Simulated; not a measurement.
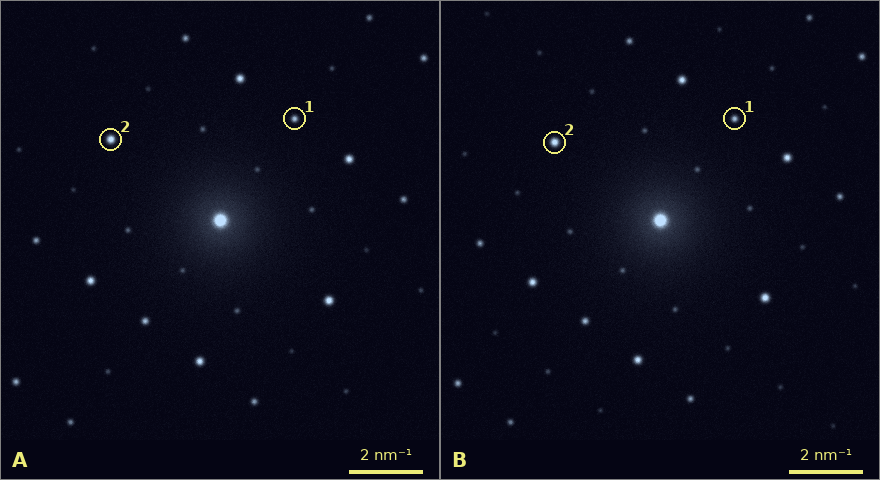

Kinematic electron diffraction patterns (300 kV, B = 0.5 Å², same scale) along [110] of the run's own cell, for the start and the end of one relaxation of Sn3Cl with the program, DFT PBE, scalar-relativistic, plane waves, PAW. k mesh 6×6×8. The start is a generated model structure, and the relaxation ends in the nearest stationary point of its symmetry, not necessarily the ground state. Spot 1 is -2 2 0 and spot 2 is 0 0 2 in both.

Start structure:

```
CELL_PARAMETERS angstrom
6.70006 0.00000 0.00000
-3.35003 5.80242 0.00000
0.00000 0.00000 5.37783
ATOMIC_POSITIONS crystal
Sn 0.83300 0.66600 0.25000
Sn 0.16700 0.83300 0.75000
Sn 0.33400 0.16700 0.25000
Sn 0.16700 0.33400 0.75000
Sn 0.83300 0.16700 0.25000
Sn 0.66600 0.83300 0.75000
Cl 0.33333 0.66667 0.25000
Cl 0.66667 0.33333 0.75000
```

> Which pattern belongs to the start structure, and which to the relaxed one?

A is the start: its cell gives d(1) = 2.901 Å, d(2) = 2.689 Å and an angle of 90.0°. B is the relaxed structure, with d(1) = 2.901 Å (-0.0 %), d(2) = 2.787 Å (+3.7 %) and 90.0°.

> What did the relaxation do to the structure and the energy?

The volume changed by +3.6 % to 27.08 Å³ an atom; with the mean shift removed, the atoms moved by up to 0.05 Å relative to the cell; the space group stayed P6_3/mmc (No. 194); the free energy fell by 7.5 meV an atom. Relaxed cell: a = 6.699 Å, b = 6.699 Å, c = 5.574 Å, α = 90.00°, β = 90.00°, γ = 120.00°.

Run time: the PBE cell relaxation behind this (8 atoms in its input) took 3.6 min of wall time on one thread of Intel Xeon Platinum 8488C (Sapphire Rapids), with a peak memory of 0.69 GiB. Launch command: `dft run input.yaml --threads 1 --pin off --max-ram 2560MiB --backend cpu --events-out ev --progress --plain --runs-dir out`. The host was shared, and the program was a development build.
